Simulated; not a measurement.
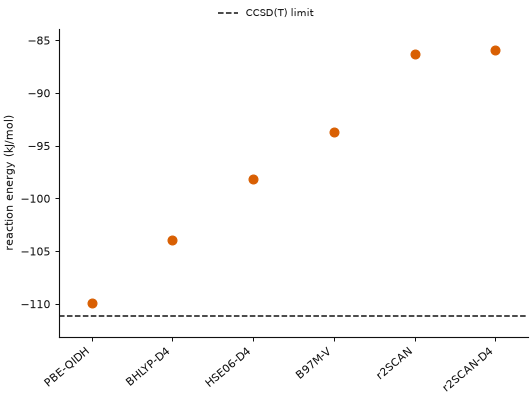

Electronic reaction energy of CH₃BBrF (BC(F)Br) + H₂ ([H][H]) → CH₄BBr (BCBr) + HF (F) (SMILES in brackets) at several levels (functionals in def2-TZVPP unless a basis is named), isolated molecules at PBE0-D4 triple-zeta geometries, minima by their frequencies, no zero-point or thermal terms. The line is frozen-core CCSD(T) at the basis limit (MP2 extrapolated from triple and quadruple zeta, plus CCSD(T) less MP2 in a smaller set). PBE-QIDH holds a correlation term that converges slowly with the basis, so part of the distance to the limit is basis error. No dispersion term is added to PBE-QIDH and r2SCAN.

### What do zero-point energy and temperature add?

Zero-point change 18.2 kJ/mol; at 298.15 K and 1 bar the CCSD(T) limit plus thermal terms gives an enthalpy of reaction of −94.7 and a free energy of −101.6 kJ/mol (harmonic PBE0-D4 modes, ideal gas).

### Which level comes closest to the line (CCSD(T) limit), and which misses most?

Closest PBE-QIDH (−109.9 kJ/mol), against −111.1 kJ/mol; farthest r2SCAN-D4 (−85.9 kJ/mol).

Known limits of this run: no scalar relativity up to krypton; outer-core shells are correlated without core-valence functions, which makes the correlated values less sure.
